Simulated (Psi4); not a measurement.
## Single-point calculation of GaHClO

GaHClO, multiplicity 4, SMILES [O][GaH][Cl], computed with B3LYP/6-31G*, UKS (Psi4 1.11).

The geometry is that of the parent species in another charge or spin state. The geometry comes from this level: PBE0-D4/def2-TZVP.

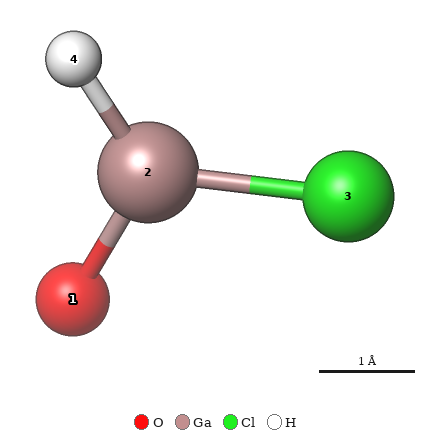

*The input geometry (ball-and-stick view, seen at a tilt; atoms are numbered from 1 in the order of the input). Sticks mark near contacts.*

**Input file (clgaho.py)**
```python
import psi4

psi4.set_memory(1600000000)
psi4.set_num_threads(1)
psi4.set_output_file('output.dat', False)

molecule = psi4.geometry("""
0 4
O     -3.28774551    -0.22242076    -0.40099988
Ga     0.05839254     0.27268748    -0.11565124
Cl     1.98553524    -2.94287049     1.33943788
H      1.34869754     2.77884227    -0.86114819
units au
symmetry c1
no_reorient
no_com
""")

psi4.set_options({
    'basis': '6-31G*',
    'reference': 'uks',
    'puream': False,
    'e_convergence': 1e-09,
    'd_convergence': 1e-08,
    'scf_type': 'pk',
    'dft_radial_points': 99,
    'dft_spherical_points': 590,
    'maxiter': 200,
})

E, wfn = psi4.energy("b3lyp", molecule=molecule, return_wfn=True)
psi4.oeprop(wfn, "DIPOLE", "MULLIKEN_CHARGES", "LOWDIN_CHARGES")
print(f'b3lyp energy: {E:.10f} Eh')
```

Machine: 1 thread of Intel Xeon (Granite Rapids), 16 GiB of memory available, shared host.

Launched with:
```bash
python clgaho.py
```

**Output**
```
Psi4 1.11 release

   => Loading Basis Set <=

    Name: 6-31G*
    Role: ORBITAL
    Keyword: BASIS

         ---------------------------------------------------------
                                   SCF
                              UKS Reference
                        1 Threads,   1525 MiB Core
         ---------------------------------------------------------

  ==> Geometry <==

    Molecular point group: c1
    Full point group: C1

    Geometry (in Bohr), charge = 0, multiplicity = 4:

       Center              X                  Y                   Z               Mass
    ------------   -----------------  -----------------  -----------------  -----------------
         O           -3.287745510000    -0.222420760000    -0.400999880000    15.994914619570
         GA           0.058392540000     0.272687480000    -0.115651240000    68.925573500000
         CL           1.985535240000    -2.942870490000     1.339437880000    34.968852682000
         H            1.348697540000     2.778842270000    -0.861148190000     1.007825032230

  Running in c1 symmetry.

  Rotational constants: A =      0.46498  B =      0.10619  C =      0.08646 [cm^-1]
  Rotational constants: A =  13939.86293  B =   3183.39064  C =   2591.89672 [MHz]
  Nuclear repulsion =  240.936455086215517

  Charge       = 0
  Multiplicity = 4
  Electrons    = 57
  Nalpha       = 30
  Nbeta        = 27

  ==> Algorithm <==

  SCF Algorithm Type is PK.
  DIIS enabled.
  MOM disabled.
  Fractional occupation disabled.
  Guess Type is SAD.
  Energy threshold   = 1.00e-09
  Density threshold  = 1.00e-08
  Integral threshold = 1.00e-12

  ==> Primary Basis <==

  Basis Set: 6-31G*
    Blend: 6-31G*
    Number of shells: 28
    Number of basis functions: 71
    Number of Cartesian functions: 71
    Spherical Harmonics?: false
    Max angular momentum: 2

  ==> DFT Potential <==

   => LibXC <=

    Version 7.1.2

   => Composite Functional: B3LYP <=

    B3LYP Hyb-GGA Exchange-Correlation Functional

    Deriv               =              1
    GGA                 =           TRUE
    Meta                =          FALSE

    Exchange Hybrid     =           TRUE
    MP2 Hybrid          =          FALSE

   => Exchange Functionals <=

    0.0800   Slater exchange
    0.7200         Becke 88

   => Exact (HF) Exchange <=

    0.2000               HF

   => Correlation Functionals <=

    0.1900   Vosko, Wilk & Nusair (VWN5_RPA)
    0.8100   Lee, Yang & Parr

   => LibXC Density Thresholds  <==

    XC_HYB_GGA_XC_B3LYP:  1.00E-15

   => Molecular Quadrature <=

    Radial Scheme          =       TREUTLER
    Pruning Scheme         =           NONE
    Nuclear Scheme         =       TREUTLER

    Blocking Scheme        =         OCTREE
    BS radius alpha        =              1
    Pruning alpha          =              1
    Radial Points          =             99
    Spherical Points       =            590
    Total Points           =         224239
    Total Blocks           =           1720
    Max Points             =            256
    Max Functions          =             69
    Weights Tolerance      =       1.00E-15

  ==> Integral Setup <==

  Using in-core PK algorithm.
   Calculation information:
      Number of atoms:                   4
      Number of AO shells:              28
      Number of primitives:             89
      Number of atomic orbitals:        71
      Number of basis functions:        71

      Integral cutoff                 1.00e-12
      Number of threads:                 1

  Performing in-core PK
  Using 6535692 doubles for integral storage.
  We computed 72629 shell quartets total.
  Whereas there are 82621 unique shell quartets.

  ==> DiskJK: Disk-Based J/K Matrices <==

    J tasked:                  Yes
    K tasked:                  Yes
    wK tasked:                  No
    Memory [MiB]:              798
    Schwarz Cutoff:          1E-12

  Cached 100.0% of DFT collocation blocks in 0.338 [GiB].

  Minimum eigenvalue in the overlap matrix is 6.8008974598E-04.
  Reciprocal condition number of the overlap matrix is 1.1584910580E-04.
    Using symmetric orthogonalization.

  ==> Pre-Iterations <==

  SCF Guess: Superposition of Atomic Densities via on-the-fly atomic UHF (no occupation information).

   -------------------------
    Irrep   Nso     Nmo
   -------------------------
     A         71      71
   -------------------------
    Total      71      71
   -------------------------

  ==> Iterations <==

                        Total Energy        Delta E     RMS |[F,P]|

   @UKS iter SAD: -2457.08322880580363   -2.45708e+03   0.00000e+00
   @UKS iter   1: -2457.47882191119243   -3.95593e-01   4.69708e-02 ADIIS/DIIS
   @UKS iter   2: -2395.85846456152285    6.16204e+01   1.32447e-01 ADIIS
   @UKS iter   3: -2456.87680589379988   -6.10183e+01   5.25602e-02 ADIIS/DIIS
   @UKS iter   4: -2459.36483005378841   -2.48802e+00   1.90468e-02 ADIIS/DIIS
   @UKS iter   5: -2458.77299668231399    5.91833e-01   2.25722e-02 ADIIS/DIIS
   @UKS iter   6: -2460.29452343306775   -1.52153e+00   6.85686e-03 ADIIS/DIIS
   @UKS iter   7: -2460.38911601196651   -9.45926e-02   3.26917e-03 ADIIS/DIIS
   @UKS iter   8: -2460.32123473482716    6.78813e-02   5.68428e-03 ADIIS/DIIS
   @UKS iter   9: -2460.42308266184273   -1.01848e-01   9.58885e-04 ADIIS/DIIS
[... 24 lines of further cycles ...]
   @UKS iter  34: -2460.42638235518007    6.66287e-07   2.79467e-06 DIIS
   @UKS iter  35: -2460.42638237084066   -1.56606e-08   1.75411e-06 DIIS
   @UKS iter  36: -2460.42638238264499   -1.18043e-08   5.12751e-07 DIIS
   @UKS iter  37: -2460.42638238227073    3.74257e-10   6.05846e-07 DIIS
   @UKS iter  38: -2460.42638238302470   -7.53971e-10   3.69844e-07 DIIS
   @UKS iter  39: -2460.42638238299060    3.41061e-11   2.95687e-07 DIIS
   @UKS iter  40: -2460.42638238366635   -6.75755e-10   1.81863e-07 DIIS
   @UKS iter  41: -2460.42638238400787   -3.41515e-10   5.40995e-08 DIIS
   @UKS iter  42: -2460.42638238408426   -7.63976e-11   2.97432e-08 DIIS
   @UKS iter  43: -2460.42638238409336   -9.09495e-12   8.00386e-09 DIIS
  Energy and wave function converged.

  ==> Post-Iterations <==

   Electrons on quadrature grid:
      Nalpha   =   29.9999987176 ; deviation = -1.282e-06
      Nbeta    =   27.0000003704 ; deviation = 3.704e-07
      Ntotal   =   56.9999990880 ; deviation = -9.120e-07

   @Spin Contamination Metric:   9.262502983E-03
   @S^2 Expected:                3.750000000E+00
   @S^2 Observed:                3.759262503E+00
   @S   Expected:                1.500000000E+00
   @S   Observed:                1.500000000E+00

    Orbital Energies [Eh]
    ---------------------

    Alpha Occupied:

       1A   -372.608981     2A   -101.561597     3A    -45.994562
       4A    -40.750167     5A    -40.749464     6A    -40.749119
       7A    -19.353409     8A     -9.478496     9A     -7.241352
      10A     -7.234465    11A     -7.233100    12A     -5.562404
      13A     -3.845958    14A     -3.844483    15A     -3.842222
      16A     -1.105150    17A     -0.893872    18A     -0.882608
      19A     -0.876804    20A     -0.874130    21A     -0.872122
      22A     -0.820101    23A     -0.533155    24A     -0.521746
      25A     -0.496795    26A     -0.442900    27A     -0.388292
      28A     -0.351476    29A     -0.342536    30A     -0.124757

    Alpha Virtual:

      31A     -0.066221    32A      0.009593    33A      0.052499
      34A      0.078939    35A      0.112160    36A      0.162993
      37A      0.178512    38A      0.342488    39A      0.356466
      40A      0.399429    41A      0.446422    42A      0.477591
      43A      0.499480    44A      0.518666    45A      0.530546
      46A      0.657861    47A      0.831643    48A      0.835467
      49A      0.850010    50A      0.857167    51A      0.869671
      52A      0.886440    53A      0.918529    54A      0.938982
      55A      1.110052    56A      1.208357    57A      1.271676
      58A      1.632670    59A      1.640291    60A      1.755968
      61A      1.821971    62A      2.041583    63A      2.800571
      64A      2.830240    65A      2.879277    66A      2.935444
      67A      2.994518    68A      3.243329    69A      3.515631
      70A      4.234166    71A     73.795133

    Beta Occupied:

       1A   -372.608161     2A   -101.559652     3A    -45.993465
       4A    -40.748284     5A    -40.748191     6A    -40.748116
       7A    -19.312029     8A     -9.476694     9A     -7.238047
      10A     -7.231738    11A     -7.230812    12A     -5.559925
      13A     -3.843911    14A     -3.842058    15A     -3.838103
      16A     -0.993389    17A     -0.889168    18A     -0.876911
      19A     -0.871664    20A     -0.870127    21A     -0.859587
      22A     -0.807858    23A     -0.489385    24A     -0.405213
      25A     -0.382263    26A     -0.336030    27A     -0.332326

    Beta Virtual:

      28A     -0.283213    29A     -0.263573    30A     -0.030371
      31A     -0.027455    32A      0.020232    33A      0.060637
      34A      0.091336    35A      0.132084    36A      0.178226
      37A      0.190359    38A      0.352696    39A      0.386590
      40A      0.441484    41A      0.457596    42A      0.483681
      43A      0.516849    44A      0.538753    45A      0.541586
      46A      0.672875    47A      0.863097    48A      0.863231
      49A      0.872590    50A      0.888935    51A      0.923305
      52A      0.937464    53A      0.942695    54A      0.957069
      55A      1.139793    56A      1.222551    57A      1.306027
      58A      1.734947    59A      1.744509    60A      1.825054
      61A      1.867652    62A      2.085638    63A      2.810421
      64A      2.839195    65A      2.889514    66A      2.939490
      67A      3.005415    68A      3.256143    69A      3.579957
      70A      4.239883    71A     73.796965

    Final Occupation by Irrep:
              A
    DOCC [    27 ]
    SOCC [     3 ]
    NA   [    30 ]
    NB   [    27 ]

  @UKS Final Energy: -2460.42638238409336

   => Energetics <=

    Nuclear Repulsion Energy =            240.9364550862155170
    One-Electron Energy =               -3901.3167315649657212
    Two-Electron Energy =                1290.2320748679705957
    DFT Exchange-Correlation Energy =     -90.2781807733135935
    Empirical Dispersion Energy =           0.0000000000000000
    VV10 Nonlocal Energy =                  0.0000000000000000
    Total Energy =                      -2460.4263823840929035

  UHF NO Occupations:
  HONO-2 :   28  A 1.0000000
  HONO-1 :   29  A 1.0000000
  HONO-0 :   30  A 1.0000000
  LUNO+0 :   31  A 0.0026775
  LUNO+1 :   32  A 0.0008503
  LUNO+2 :   33  A 0.0003763
  LUNO+3 :   34  A 0.0002704

Computation Completed

Properties will be evaluated at   0.000000,   0.000000,   0.000000 [a0]

Properties computed using the SCF density matrix

 Multipole Moments:

 ------------------------------------------------------------------------------------
     Multipole            Electronic (a.u.)      Nuclear  (a.u.)        Total (a.u.)
 ------------------------------------------------------------------------------------

 L = 1.  Multiply by 2.5417464519 to convert [e a0] to [Debye]
 Dipole X            :        -10.9896347           10.6110013           -0.3786335
 Dipole Y            :         40.9238593          -40.5760103            0.3478491
 Dipole Z            :        -15.3004079           15.1161083           -0.1842996
 Magnitude           :                                                    0.5461947

 ------------------------------------------------------------------------------------

	total time  =         20 seconds =       0.33 minutes

Properties will be evaluated at   0.000000,   0.000000,   0.000000 [a0]
OEProp: No title given, name of density matrix used for the following properties is 'SCF alpha density'

 Multipole Moments:

 ------------------------------------------------------------------------------------
     Multipole            Electronic (a.u.)      Nuclear  (a.u.)        Total (a.u.)
 ------------------------------------------------------------------------------------

 L = 1.  Multiply by 2.5417464519 to convert [e a0] to [Debye]
 Dipole X            :        -10.9896347           10.6110013           -0.3786335
 Dipole Y            :         40.9238593          -40.5760103            0.3478491
 Dipole Z            :        -15.3004079           15.1161083           -0.1842996
 Magnitude           :                                                    0.5461947

 ------------------------------------------------------------------------------------
  Mulliken Charges: (a.u.)
   Center  Symbol    Alpha    Beta     Spin     Total
       1     O     4.82700  3.22506  1.60194 -0.05207
       2    GA    16.04661 15.06213  0.98448 -0.10875
       3    CL     8.62445  8.40372  0.22073 -0.02817
       4     H     0.50193  0.30909  0.19284  0.18899

   Total alpha = 30.00000, Total beta = 27.00000, Total charge = -0.00000

  Lowdin Charges: (a.u.)
   Center  Symbol    Alpha    Beta     Spin     Total
       1     O     4.75433  3.15349  1.60084  0.09219
       2    GA    16.14662 15.17059  0.97603 -0.31721
       3    CL     8.61200  8.36154  0.25045  0.02646
       4     H     0.48706  0.31438  0.17268  0.19856

  Total alpha = 30.00000, Total beta = 27.00000, Total charge = -0.00000
```

**Standard output**
```
b3lyp energy: -2460.4263823841 Eh
```

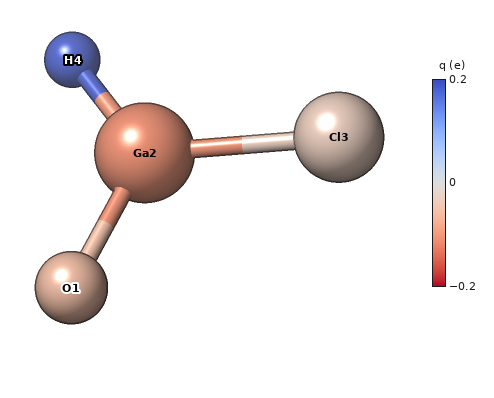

*Mulliken charges, as the colour of each atom (ball-and-stick view, seen at a tilt; atoms are numbered from 1 in the order of the input).*

By element: O −0.05, Ga −0.11, Cl −0.03 and H +0.19 e.

**Results in brief**

| quantity | value |
| --- | --- |
| outcome | converged |
| total energy | −2460.426382 hartree |
| basis functions | 71 |
| ⟨S²⟩ | 3.759 |
| dipole moment | 1.39 D |
| wall time | 21 s |
| peak memory | 0.62 GiB |
